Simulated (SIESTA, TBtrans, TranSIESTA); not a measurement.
## Transport through V chain with one bond drawn out by 0.3 Å, first of a series

How does the conductance change along a series of junctions, the first being V chain with one bond drawn out by 0.3 Å? The current runs along the third cell vector; the first and last atoms are layers of the leads.

Main program and level: SIESTA 5.4.2, TranSIESTA 5.4.2 and TBtrans 5.4.2; PBEsol, numerical atomic orbitals (DZP), PseudoDojo norm-conserving files converted to PSML; Green functions with half-infinite leads, in the first sound run; inputs show where later runs differ.

### 1. Set-up

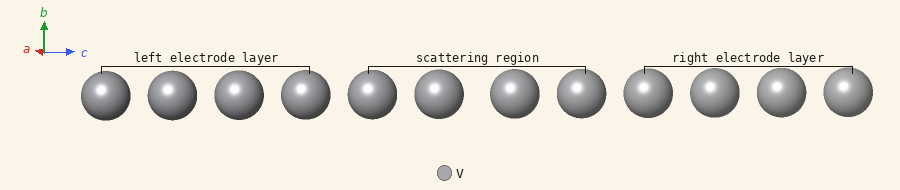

The cell as given, from the side, with the c axis across the page (vanadium grey).

The cell holds 12 atoms: 12 V. Its edges and angles: a = 9.000 Å, b = 9.000 Å, c = 26.700 Å, α = 90.0°, β = 90.0°, γ = 90.0°. Regions: left electrode layer, 4 atoms (4 V); scattering region, 4 atoms (4 V); right electrode layer, 4 atoms (4 V). Vacuum lies along a and b. The structure's axis is c.

Structure file:

```xyz
12
Lattice="9.0000 0.0000 0.0000 0.0000 9.0000 0.0000 0.0000 0.0000 26.7000" Properties=species:S:1:pos:R:3
V     4.5000    4.5000    1.1000
V     4.5000    4.5000    3.3000
V     4.5000    4.5000    5.5000
V     4.5000    4.5000    7.7000
V     4.5000    4.5000    9.9000
V     4.5000    4.5000   12.1000
V     4.5000    4.5000   14.6000
V     4.5000    4.5000   16.8000
V     4.5000    4.5000   19.0000
V     4.5000    4.5000   21.2000
V     4.5000    4.5000   23.4000
V     4.5000    4.5000   25.6000
```

### 2. One principal layer of the lead

First the electrode alone: a periodic run of one principal layer, saved for the self-energies. Its Fermi level is the reference for all that follows.

Contents of ELEC.fdf:

```
SystemLabel ELEC
NumberOfAtoms 4
NumberOfSpecies 1
%block ChemicalSpeciesLabel
  1 23 V
%endblock ChemicalSpeciesLabel
LatticeConstant 1.0 Ang
%block LatticeVectors
  9.000000 0.000000 0.000000
  0.000000 9.000000 0.000000
  0.000000 0.000000 8.800000
%endblock LatticeVectors
AtomicCoordinatesFormat Ang
%block AtomicCoordinatesAndAtomicSpecies
  4.500000 4.500000 1.100000 1
  4.500000 4.500000 3.300000 1
  4.500000 4.500000 5.500000 1
  4.500000 4.500000 7.700000 1
%endblock AtomicCoordinatesAndAtomicSpecies
%block DM.InitSpin
  1 2.00
  2 2.00
  3 2.00
  4 2.00
%endblock DM.InitSpin
XC.Functional GGA
XC.Authors PBEsol
PAO.BasisSize DZP
PAO.EnergyShift 0.01 Ry
PAO.SplitNorm 0.15
Mesh.Cutoff 300 Ry
ElectronicTemperature 300 K
Spin polarized
MaxSCFIterations 200
SCF.MustConverge true
SCF.DM.Tolerance 0.0001
SCF.H.Tolerance 0.001 eV
SCF.Mixer.Method Pulay
SCF.Mixer.Weight 0.05
SCF.Mixer.History 10
WriteMullikenPop 1
%block kgrid.MonkhorstPack
  1 0 0 0.0
  0 1 0 0.0
  0 0 36 0.0
%endblock kgrid.MonkhorstPack
Diag.ParallelOverK true
TS.HS.Save true
TS.DE.Save true
```

Launch:

```sh
$ OMP_NUM_THREADS=1 mpirun -n 4 siesta ELEC.fdf > s0.lead.out
```

The log of the run:

```text
[set-up: chosen lines alone; mixer, timer, moment and ruler lines and repeats of a warning are left out throughout]
                           *  WELCOME TO SIESTA  *
reinit: Reading from file ELEC.fdf
reinit: System Label: ELEC
Semicore shell(s) with  8 electrons included in the valence for V
%block PAO.Basis                 # Define Basis set
# WARNING: This information might be incomplete!
V                     5                    # Species label, number of l-shells
 n=3   0   1                         # n, l, Nzeta
   2.705
   1.000
 n=4   0   2                         # n, l, Nzeta
   7.312      5.436
   1.000      1.000
 n=3   1   1                         # n, l, Nzeta
   3.021
   1.000
 n=4   1   1                         # n, l, Nzeta
   7.312
   1.000
 n=3   2   2                         # n, l, Nzeta
   4.839      3.157
   1.000      1.000
%endblock PAO.Basis
siesta: System type = chain
initatomlists: Number of atoms, orbitals, and projectors:      4    76    72
redata: Spin configuration                          = collinear
redata: Mesh Cutoff                                 =   300.0000 Ry
redata: Max. number of SCF Iter                     =      200
Total number of electrons:    52.000000
siesta: k-grid: Number of k-points = 19
Attempting to read DM from file... Failed...
InitMesh: MESH = 96 x 96 x 96 = 884736
InitMesh: Mesh cutoff (required, used) =   300.000   314.456 Ry
[...]
iscf     Eharris(eV)        E_KS(eV)     FreeEng(eV)     dDmax    Ef(eV) dHmax(eV)
   scf:    1    -7987.237636    -8000.270560    -8000.291668  0.597449 -3.597861  1.351089
   scf:    2    -8000.526867    -8000.399834    -8000.420230  0.013350 -3.584866  1.322410
   scf:    3    -8001.470608    -8000.981480    -8001.002494  0.096233 -3.479431  1.059807
   scf:    4    -8001.292969    -8001.155477    -8001.176512  0.058277 -3.218333  0.179623
   scf:    5    -8001.153932    -8001.159442    -8001.180962  0.031528 -3.106230  0.315409
   scf:    6    -8001.190221    -8001.176125    -8001.197411  0.019245 -3.106601  0.114143
   scf:    7    -8001.174252    -8001.175630    -8001.196980  0.004044 -3.124491  0.079163
   scf:    8    -8001.175776    -8001.176807    -8001.198060  0.010023 -3.109737  0.153200
   scf:    9    -8001.176320    -8001.177521    -8001.198849  0.006032 -3.145382  0.071332
   scf:   10    -8001.177538    -8001.177530    -8001.198857  0.000187 -3.145767  0.072614
   scf:   11    -8001.178708    -8001.178186    -8001.199467  0.004934 -3.135424  0.006952
   scf:   12    -8001.178213    -8001.178206    -8001.199473  0.001324 -3.131879  0.013586
   scf:   13    -8001.178166    -8001.178194    -8001.199474  0.001087 -3.134860  0.006522
   scf:   14    -8001.178255    -8001.178221    -8001.199490  0.001034 -3.135874  0.001265
   scf:   15    -8001.178228    -8001.178224    -8001.199490  0.000068 -3.135845  0.000730
SCF Convergence by DM+H criterion
max |DM_out - DM_in|         :     0.0000683393
max |H_out - H_in|      (eV) :     0.0007302657
SCF cycle converged after 15 iterations
[...]
siesta: E_KS(eV) =            -8001.1782
[...]
Max    0.000000    constrained
[...]
siesta: Final energy (eV):
siesta:  Band Struct. =   -1588.832116
siesta:       Kinetic =    3403.103264
siesta:       Hartree =    6442.966704
siesta:         Edftu =       0.000000
siesta:       Eso     =       0.000000
siesta:    Ext. field =       0.000000
siesta:         Exch. =   -1152.590642
siesta:         Corr. =     -79.339072
siesta:     Bulk bias =       0.000000
siesta:   Exch.-corr. =   -1231.929714
siesta:  Ion-electron =  -16628.734117
siesta:       Ion-ion =      13.415638
siesta:       Ekinion =       0.000000
siesta: D3 dispersion =       0.000000
siesta:         Total =   -8001.178224
siesta:         Fermi =      -3.135845
[...]
WARNING: BASIS_ENTHALPY and BASIS_HARRIS_ENTHALPY files are deprecated. They will be removed in future releases.
[...]
Mulliken Atomic Populations:
Atom #   charge [q] valence [e]      Sz [e]  Species
     1    -0.000000   13.000000    1.638093  V
     2     0.000000   13.000000    1.638093  V
     3    -0.000000   13.000000    1.638094  V
     4     0.000000   13.000000    1.638093  V
-------------------------------------------
 Total    -0.000000                6.552373
[...]
Job completed
Job completed
```

The job ended after 10 s (4 MPI ranks of Arm Neoverse N1, shared host; peak memory 0.78 GiB).

Numbers from this step:

| Item | Value |
| --- | --- |
| free energy | -8001.1995 eV |
| Fermi energy | -3.136 eV |
| orbitals | 76 |
| largest coupling past the next principal layer | 0 eV |

SIESTA lists orbital radii in bohr. The longest on the lead's atoms, 7.31 bohr, is 3.87 Å, so two such orbitals overlap up to 7.74 Å; the nearest atoms of layers two apart are 11.00 Å apart. The projectors of the pseudopotentials let the Hamiltonian reach a little farther than the overlap.

A principal layer may touch only the next one. The stored Hamiltonian has no element past the next layer.

### 3. The junction at zero bias, case stretch 0.3 Å

This step: PBEsol, numerical atomic orbitals (DZP), PseudoDojo norm-conserving files converted to PSML; open system by non-equilibrium Green functions (TranSIESTA 5.4.2).

The scattering region is made self-consistent with the leads attached; the density comes from a contour in the complex plane, and the charge is free to flow in or out.

Contents of DEV.fdf:

```
SystemLabel DEV
NumberOfAtoms 12
NumberOfSpecies 1
%block ChemicalSpeciesLabel
  1 23 V
%endblock ChemicalSpeciesLabel
LatticeConstant 1.0 Ang
%block LatticeVectors
  9.000000 0.000000 0.000000
  0.000000 9.000000 0.000000
  0.000000 0.000000 26.700000
%endblock LatticeVectors
AtomicCoordinatesFormat Ang
%block AtomicCoordinatesAndAtomicSpecies
  4.500000 4.500000 1.100000 1
  4.500000 4.500000 3.300000 1
  4.500000 4.500000 5.500000 1
  4.500000 4.500000 7.700000 1
  4.500000 4.500000 9.900000 1
  4.500000 4.500000 12.100000 1
  4.500000 4.500000 14.600000 1
  4.500000 4.500000 16.800000 1
  4.500000 4.500000 19.000000 1
  4.500000 4.500000 21.200000 1
  4.500000 4.500000 23.400000 1
  4.500000 4.500000 25.600000 1
%endblock AtomicCoordinatesAndAtomicSpecies
%block DM.InitSpin
  1 2.00
  2 2.00
  3 2.00
  4 2.00
  5 2.00
  6 2.00
  7 2.00
  8 2.00
  9 2.00
  10 2.00
  11 2.00
  12 2.00
%endblock DM.InitSpin
XC.Functional GGA
XC.Authors PBEsol
PAO.BasisSize DZP
PAO.EnergyShift 0.01 Ry
PAO.SplitNorm 0.15
Mesh.Cutoff 300 Ry
ElectronicTemperature 300 K
Spin polarized
MaxSCFIterations 200
SCF.MustConverge true
SCF.DM.Tolerance 0.002
SCF.H.Tolerance 0.03 eV
TS.SCF.DM.Tolerance 0.0001
TS.SCF.H.Tolerance 2.205e-04 Ry
SCF.Mixer.Method Pulay
SCF.Mixer.Weight 0.05
SCF.Mixer.History 10
WriteMullikenPop 1
%block kgrid.MonkhorstPack
  1 0 0 0.0
  0 1 0 0.0
  0 0 6 0.0
%endblock kgrid.MonkhorstPack
%block TS.Elecs
  Left
  Right
%endblock TS.Elecs
%block TS.Elec.Left
  HS ELEC.TSHS
  DM-init bulk
  chemical-potential Left
  semi-inf-direction -A3
  electrode-position 1
  bulk true
  Eta 0.0001 eV
  Out-of-core true
  tbt.Out-of-core false
%endblock TS.Elec.Left
%block TS.Elec.Right
  HS ELEC.TSHS
  DM-init bulk
  chemical-potential Right
  semi-inf-direction +A3
  electrode-position end -1
  bulk true
  Eta 0.0001 eV
  Out-of-core true
  tbt.Out-of-core false
%endblock TS.Elec.Right
%block TS.ChemPots
  Left
  Right
%endblock TS.ChemPots
%block TS.ChemPot.Left
  mu V/2
  contour.eq
    begin
      C-Left
      T-Left
    end
%endblock TS.ChemPot.Left
%block TS.Contour.C-Left
  part circle
  from -90.0 eV + V/2 to -10 kT + V/2
  points 40
  method g-legendre
%endblock TS.Contour.C-Left
%block TS.Contour.T-Left
  part tail
  from prev to inf
  points 10
  method g-fermi
%endblock TS.Contour.T-Left
%block TS.ChemPot.Right
  mu -V/2
  contour.eq
    begin
      C-Right
      T-Right
    end
%endblock TS.ChemPot.Right
%block TS.Contour.C-Right
  part circle
  from -90.0 eV - V/2 to -10 kT - V/2
  points 40
  method g-legendre
%endblock TS.Contour.C-Right
%block TS.Contour.T-Right
  part tail
  from prev to inf
  points 10
  method g-fermi
%endblock TS.Contour.T-Right
TS.Elecs.Neglect.Principal true
TS.Contours.Eq.Pole 2.5 eV
%block TS.Contours.nEq
  neq
%endblock TS.Contours.nEq
%block TS.Contour.nEq.neq
  part line
  from -|V|/2 - 5 kT to |V|/2 + 5 kT
  delta 0.02 eV
  method mid-rule
%endblock TS.Contour.nEq.neq
SaveElectrostaticPotential true
DM.UseSaveDM true
SolutionMethod transiesta
TS.Voltage 0 eV
TS.SCF.dQ.Converge false
TS.Contours.nEq.Eta 0.005 eV
```

Launch:

```sh
$ OMP_NUM_THREADS=1 mpirun -n 4 siesta DEV.fdf > s0.scf0.out
```

The log of the run:

```text
[set-up: chosen lines alone; mixer, timer, moment and ruler lines and repeats of a warning are left out throughout]
                           *  WELCOME TO SIESTA  *
reinit: Reading from file DEV.fdf
reinit: System Label: DEV
Semicore shell(s) with  8 electrons included in the valence for V
# WARNING: This information might be incomplete!
siesta: System type = chain
initatomlists: Number of atoms, orbitals, and projectors:     12   228   216
redata: Spin configuration                          = collinear
redata: Mesh Cutoff                                 =   300.0000 Ry
redata: Max. number of SCF Iter                     =      200
Total number of electrons:   156.000000
siesta: k-grid: Number of k-points = 4
ts: Voltage                                         =    0.0000 Volts
ts: Electronic temperature                          =  300.000000 K
ts: Solution method                                 =    BTD
ts:           >> Electrodes <<
ts: >> Left
ts:   Semi-infinite direction for electrode         = negative wrt. E3
ts:   Chemical shift                                =    0.000000 eV
ts:   Electronic temperature                        =  300.000000 K
ts:   Bulk H, S in electrode region                 =    T
ts: >> Right
ts:   Semi-infinite direction for electrode         = positive wrt. E3
ts:   Chemical shift                                =    0.000000 eV
ts:   Electronic temperature                        =  300.000000 K
ts:   Bulk H, S in electrode region                 =    T
ts:            >> Residual contour <<
ts:    Number of poles                              =   16
ts:          >> Equilibrium contour <<
 Left principal cell is perfect!
 Right principal cell is perfect!
Attempting to read DM, EDM from TSDE file... Failed...
Attempting to read DM from file... Failed...
transiesta: Initialization run using siesta
InitMesh: MESH = 96 x 96 x 288 = 2654208
InitMesh: Mesh cutoff (required, used) =   300.000   314.456 Ry
[...]
iscf     Eharris(eV)        E_KS(eV)     FreeEng(eV)     dDmax    Ef(eV) dHmax(eV)
   scf:    1   -23919.369316   -23985.663079   -23985.727614  0.629531 -3.530650 23.274629
   scf:    2   -23667.502922   -23911.318142   -23911.381056  0.839485 -3.754301 57.689691
   scf:    3   -24012.060949   -23998.635152   -23998.693863  0.396100 -3.572523  6.791849
   scf:    4   -24001.260188   -24001.162456   -24001.221522  0.108173 -3.575364  1.624503
   scf:    5   -24001.681843   -24001.432453   -24001.488059  0.018089 -3.568278  1.740856
   scf:    6   -24002.032562   -24002.221518   -24002.283811  0.166027 -3.510057  3.801253
   scf:    7   -24002.069809   -24002.146673   -24002.208890  0.003273 -3.510718  3.956227
   scf:    8   -24003.397059   -24002.879574   -24002.941530  0.039027 -3.460538  2.671089
   scf:    9   -24002.904293   -24003.078101   -24003.145048  0.066587 -3.212540  2.306683
   scf:   10   -24003.379257   -24003.279191   -24003.345009  0.019360 -3.249801  0.859173
   scf:   11   -24002.158664   -24002.896777   -24002.959940  0.056098 -3.215332  2.283434
   scf:   12   -24002.836130   -24003.192279   -24003.256284  0.066940 -3.230172  2.416074
[... 44 further cycles ...]
ts-scf:   26   -30818.650977   -30818.657978   -30818.657978  0.000503 -3.253561  0.005680
ts-q:         D        E1        C1        E2        C2         dQ    Qup-Qdn
ts-q:    51.036    50.964     0.990    50.964     0.990 -0.201E-01  0.200E+02
ts-scf:   27   -30818.650083   -30818.654054   -30818.654054  0.000054 -3.253561  0.006843
ts-q:    51.044    50.964     0.986    50.964     0.985 -0.211E-01  0.200E+02
ts-scf:   28   -30818.566280   -30818.610191   -30818.610191  0.003185 -3.253561  0.006609
ts-q:    51.047    50.964     0.984    50.964     0.984 -0.214E-01  0.200E+02
ts-scf:   29   -30818.599822   -30818.605022   -30818.605022  0.001091 -3.253561  0.005630
ts-q:    51.051    50.964     0.982    50.964     0.982 -0.216E-01  0.200E+02
ts-scf:   30   -30818.574126   -30818.589578   -30818.589578  0.001963 -3.253561  0.003632
ts-q:    51.052    50.964     0.981    50.964     0.981 -0.220E-01  0.200E+02
ts-scf:   31   -30818.578764   -30818.584196   -30818.584196  0.000591 -3.253561  0.003497
ts-q:    51.054    50.964     0.980    50.964     0.980 -0.221E-01  0.200E+02
ts-scf:   32   -30818.578518   -30818.581360   -30818.581360  0.000901 -3.253561  0.004118
ts-q:    51.056    50.964     0.979    50.964     0.979 -0.225E-01  0.200E+02
ts-scf:   33   -30818.539217   -30818.560313   -30818.560313  0.001696 -3.253561  0.001494
ts-q:    51.057    50.964     0.979    50.964     0.979 -0.224E-01  0.200E+02
ts-scf:   34   -30818.562016   -30818.561159   -30818.561159  0.000160 -3.253561  0.000806
ts-q:    51.056    50.964     0.979    50.964     0.979 -0.222E-01  0.200E+02
ts-scf:   35   -30818.565947   -30818.563536   -30818.563536  0.000111 -3.253561  0.001224
ts-q:    51.056    50.964     0.979    50.964     0.979 -0.223E-01  0.200E+02
ts-scf:   36   -30818.560465   -30818.562003   -30818.562003  0.000243 -3.253561  0.000688
ts-q:    51.056    50.964     0.979    50.964     0.979 -0.222E-01  0.200E+02
ts-scf:   37   -30818.562504   -30818.562252   -30818.562252  0.000050 -3.253561  0.000553
SCF Convergence by DM+H criterion
max |DM_out - DM_in|         :     0.0000496196
max |H_out - H_in|      (eV) :     0.0005527509
     Q(TS) - Q(dev)          :    -0.0222355051
SCF cycle converged after 37 iterations
[...]
siesta: E_KS(eV) =           -24001.6564
[...]
Max    1.798500    constrained
[...]
Max    1.798500    constrained
[...]
transiesta: Charge distribution, target =    156.00000
Total charge                  [Q]  :     87.97981     67.99796    155.97776
Device                        [D]  :     29.10070     21.95508
Left                          [E1] :    28.70771     22.25604
Left                 / device [C1] :     0.44761      0.53151
Right                         [E2] :    28.70771     22.25604
Right                / device [C2] :     0.44761      0.53151
Other                         [O]  :      0.56848      0.46777
Excess charge                [dQ]  : -2.22355E-02
[...]
siesta: Final energy (eV):
siesta:  Band Struct. =   -4783.171204
siesta:       Kinetic =   10217.368116
siesta:       Hartree =   19188.245377
siesta:         Edftu =       0.000000
siesta:       Eso     =       0.000000
siesta:    Ext. field =       0.000000
siesta:         Exch. =   -3459.254490
siesta:         Corr. =    -237.512285
siesta:     Bulk bias =       0.000000
siesta:   Exch.-corr. =   -3696.766774
siesta:  Ion-electron =  -49628.377567
siesta:       Ion-ion =     -82.125517
siesta:       Ekinion =       0.000000
siesta: D3 dispersion =       0.000000
siesta:         Total =  -24001.656366
ts:         E-dN  =       0.000000
ts:     Band Stru =   -1603.606495
ts:       Kinetic =    3421.806340
ts:      Ion-elec =  -49649.721677
ts:         Total =  -30818.562252
siesta:         Fermi =      -3.253561
siesta: Atomic forces (eV/Ang):
siesta:      1    0.000000    0.000000    0.016849
siesta:      2    0.000000    0.000000    0.036104
siesta:      3    0.000000   -0.000000   -0.339521
siesta:      4   -0.000000   -0.000000   -0.652336
siesta:      5    0.000000    0.000000    1.094817
siesta:      6    0.000000   -0.000000   -1.798500
siesta:      7   -0.000000    0.000000    1.798484
siesta:      8   -0.000000    0.000000   -1.094808
siesta:      9    0.000000   -0.000000    0.652323
siesta:     10   -0.000000    0.000000    0.339526
siesta:     11    0.000000    0.000000   -0.036096
siesta:     12   -0.000000    0.000000   -0.016842
siesta: ----------------------------------------
siesta:    Tot    0.000000    0.000000    0.000000
[...]
WARNING: BASIS_ENTHALPY and BASIS_HARRIS_ENTHALPY files are deprecated. They will be removed in future releases.
[...]
Mulliken Atomic Populations:
Atom #   charge [q] valence [e]      Sz [e]  Species
     1    -0.000000   13.000000    1.638093  V
     2     0.000013   12.999987    1.638102  V
     3     0.005555   12.994445    1.627405  V
     4     0.023000   12.977000    1.556470  V
     5    -0.053334   13.053334    0.474677  V
     6     0.035887   12.964113    3.056180  V
     7     0.035886   12.964114    3.056183  V
     8    -0.053337   13.053337    0.474672  V
     9     0.022998   12.977002    1.556471  V
    10     0.005555   12.994445    1.627404  V
    11     0.000012   12.999988    1.638102  V
    12     0.000000   13.000000    1.638093  V
-------------------------------------------
 Total     0.022236               19.981852
[...]
dhscf: Vacuum level (max, mean) =   -0.194514   -0.243807 eV
[...]
Job completed
Job completed
```

Run time: 2 min. Hardware: 4 MPI ranks; peak memory 1.1 GiB.

This step gave:

- orbitals: 228
- excess charge of the open region: -0.0222 e

Mulliken moment by atom:

| atom | Mulliken moment (μB) |
| --- | --- |
| V1 | 1.64 |
| V2 | 1.64 |
| V3 | 1.63 |
| V4 | 1.56 |
| V5 | 0.47 |
| V6 | 3.06 |
| V7 | 3.06 |
| V8 | 0.47 |
| V9 | 1.56 |
| V10 | 1.63 |
| V11 | 1.64 |
| V12 | 1.64 |

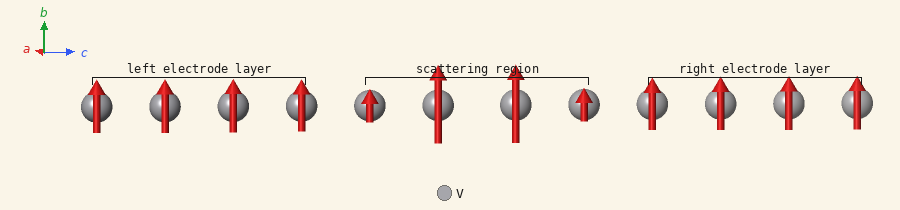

Mulliken moment as arrows, the longest 3.06 μB. Up and down stand for the sign. Arrows give size and sign along the axis of quantisation, drawn up and down the page. Each arrow also spans its atom, so small moments look longer than they are.

The open region is not held to a fixed charge; it ends 0.022 electron under neutrality, which is small. The largest force on an atom between the electrode layers and over 3 Å from them is 1.8 eV/Å, so this geometry lies well off its minimum at this level.

(Part 1 of 4 ends here.)

[Logs are printed without paths, hosts, clocks, repeated set-up lines and the standing remarks that a program may print on its own settings, such as how far it seeks lower states.]

[Hosts, paths, dates, database ids (printed as entryN), source tags and the programs' standing remarks are cut or masked in the printed files.]

[The hand estimate by Mott's formula is printed only where it lies within 25 % of the full integral.]
